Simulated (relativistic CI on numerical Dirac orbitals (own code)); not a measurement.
Ru²⁺: relativistic CI calculation

Ru²⁺. Computed at this level: Dirac-Coulomb-Breit CI, KLI orbitals optimised for each configuration, model QED (radiative potential, 1s self-energy scaled to tabulated hydrogen-like ionisation energies), one configuration in a parametric crystal field (relativistic CI on numerical Dirac orbitals, in-house).

Input file:
```
atom Ru  Z=44  charge=2  electrons=42
nucleus A=102  rms_radius_fm=4.4809
hamiltonian dirac-coulomb  breit=on  qed=on  c_scale=1
orbitals kli  potential=per-configuration
slater_scale 1
correlation none
mixing on
configurations
  [Kr] 4d6
end
crystal_field D4h 10Dq=20150 Ds=2180 Dt=700
```

Hardware: 1 CPU thread, shared host.

The program writes its results to a structured record and prints no log; tables and figures of this report are taken from that record.

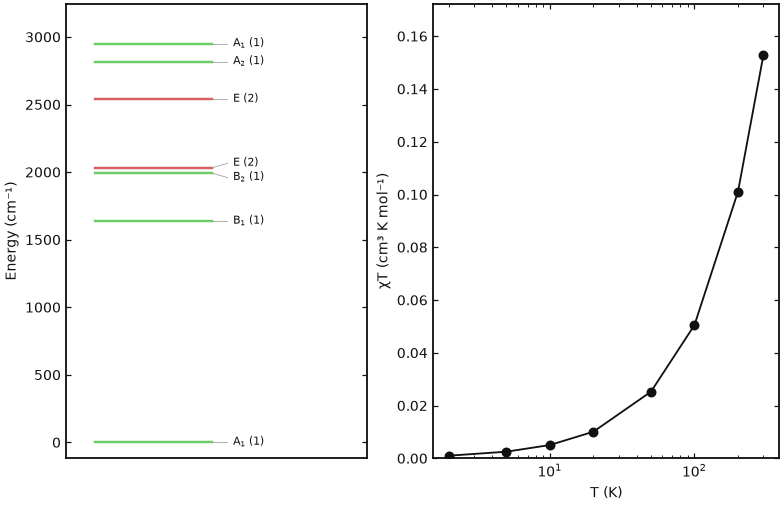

*Ru²⁺ (4d⁶) in a field of D4h symmetry with 10Dq = 20,150, Ds = 2,180, Dt = 700 cm⁻¹. Labels give the double-group representation and, in brackets, the degeneracy; the lowest 7 of 160 levels are drawn. One open-shell configuration in a parametric field without covalency; powder susceptibility by Van Vleck's formula.*

The ground level is A₁, a singlet, with total spin S = 0.38 (from expectation values). The next level lies at 1,640 cm⁻¹ (B₁). The field lowers the ground state by 9,550 cm⁻¹ against the free ion. χT is close to 0 cm³ K mol⁻¹ at 2 K, 0.0253 at 50 K and 0.153 at 300 K, an effective moment of 1.11 μB at room temperature.

Results in brief:

- outcome: converged
- levels computed: 160

Remarks:

Limits: the configuration is the one typed, which at low charge need not be the free ion's ground configuration.
